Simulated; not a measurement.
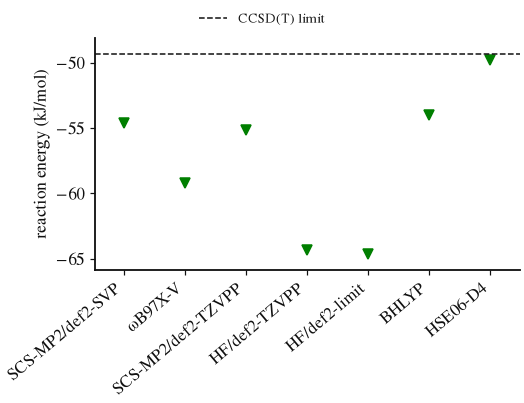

Electronic reaction energy of ZnInH₃O ([OH][InH][ZnH]) + HCl (Cl) → InH₂OCl ([OH][InH][Cl]) + ZnH₂ ([ZnH2]) (SMILES in brackets) at several levels (functionals in def2-TZVPP unless a basis is named), isolated molecules at PBE0-D4 triple-zeta geometries, minima by their frequencies, no zero-point or thermal terms. The line is frozen-core CCSD(T) at the basis limit (MP2 extrapolated from triple and quadruple zeta, plus CCSD(T) less MP2 in a smaller set). Choice of cores on heavy atoms: Zn/Cu 3s3p. No dispersion term is added to BHLYP. The distance of SCS-MP2/def2-SVP and SCS-MP2/def2-TZVPP to the limit includes basis error. Core potentials past Kr.

Question: Which level comes closest to the line (CCSD(T) limit), and which misses most?

Answer: Closest HSE06-D4 (−49.8 kJ/mol), against −49.4 kJ/mol; farthest HF/def2-limit (−64.6 kJ/mol).

Question: Give the values.

Answer:
| level | kJ/mol | less CCSD(T) limit |
| --- | --- | --- |
| SCS-MP2/def2-SVP | −54.6 | −5.2 |
| ωB97X-V | −59.2 | −9.8 |
| SCS-MP2/def2-TZVPP | −55.2 | −5.8 |
| HF/def2-TZVPP | −64.3 | −15.0 |
| HF/def2-limit | −64.6 | −15.2 |
| BHLYP | −54.0 | −4.6 |
| HSE06-D4 | −49.8 | −0.4 |
| CCSD(T) limit | −49.4 | 0.0 |

Known limits of this run: no scalar relativity up to krypton; outer-core shells are correlated without core-valence functions, which makes the correlated values less sure; spin-orbit coupling is left out, and with In it can shift these values.
